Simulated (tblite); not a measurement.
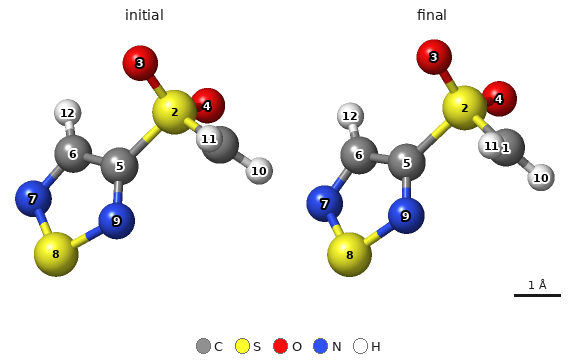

The structure of C3H3N2O2S2 (multiplicity 2) before (left) and after (right) a relaxation, at one scale.

The picture is a ball-and-stick view, seen from a free direction.

All numbers below come from tblite, GFN2-xTB geometry optimisation, gas phase. 

> Summarise the run.

Over 44 geometry steps the energy falls by 8.00 kcal/mol. The largest moves after the best rigid fit, 0.20 Å, are those of H10 and H11. By element the largest moves are H 0.20 Å, O 0.19 Å, N 0.17 Å, S 0.15 Å, C 0.10 Å. Some distances before and after: N7–S8 1.683 → 1.617 Å, S2–C5 1.741 → 1.804 Å, C5–N9 1.339 → 1.314 Å, C5–C6 1.429 → 1.407 Å. Among the angles between lasting bonds that change: S2–C5–C6 120.2° → 126.9°, C6–N7–S8 104.7° → 109.8°, S2–C5–N9 124.2° → 119.8°.

Timing: the GFN2-xTB geometry optimisation behind this (12 atoms in its input) took 0.31 s of wall time on one thread of Arm Neoverse V1, with a peak memory of 0.18 GiB. The host was shared, so the time is rough.
